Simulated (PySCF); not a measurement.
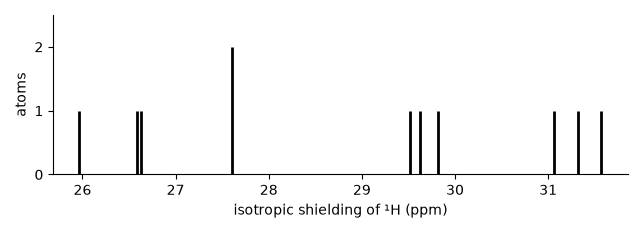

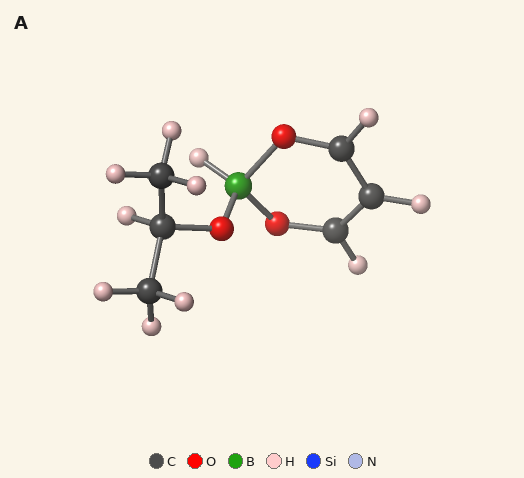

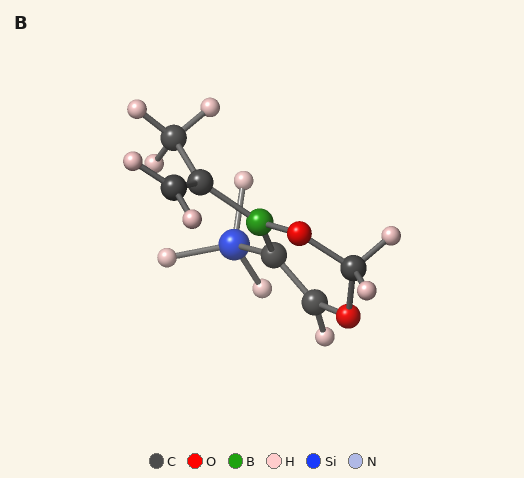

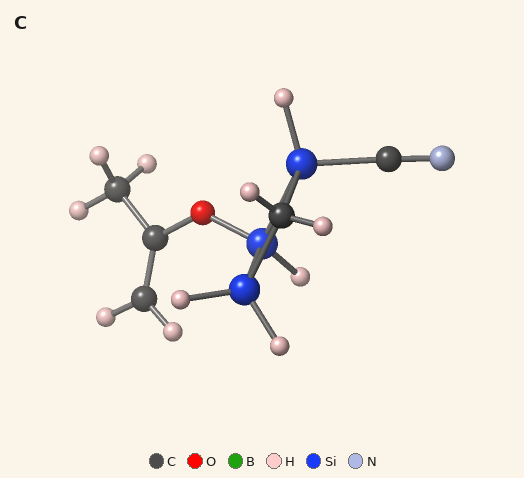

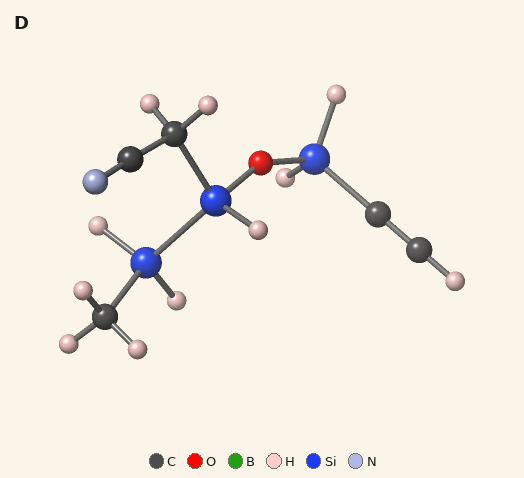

The sticks are computed shieldings of one of the molecules, for one fixed geometry (GFN2-xTB) with near-equal lines merged to their mean. Low shielding means a high chemical shift. Method: GIAO PBE0/pcSseg-1 NMR shielding, non-relativistic, gas phase (PySCF 2.14.0).

**Match the spectrum to a structure.**

D, `C#C[SiH2]O[Si@@H](CC#N)[SiH2]C`. Its 11 H atoms give lines at 25.97, 26.58, 26.63, 27.61 (2 atoms), 29.52, 29.62, 29.81, 31.06, 31.32, 31.57 ppm.

The geometry is semi-empirical. Around B, Si such bond lengths and angles can be off by a tenth of an ångström or more and by several degrees, and values that hang on the shape move with them.

Cost: 4 timed runs behind this (PBE0/pcSseg-1 NMR shielding; inputs of 21 atoms) took 86 s to 1.9 min of wall time each, on one thread of Arm Neoverse N1. The hosts were shared, so the times are rough.
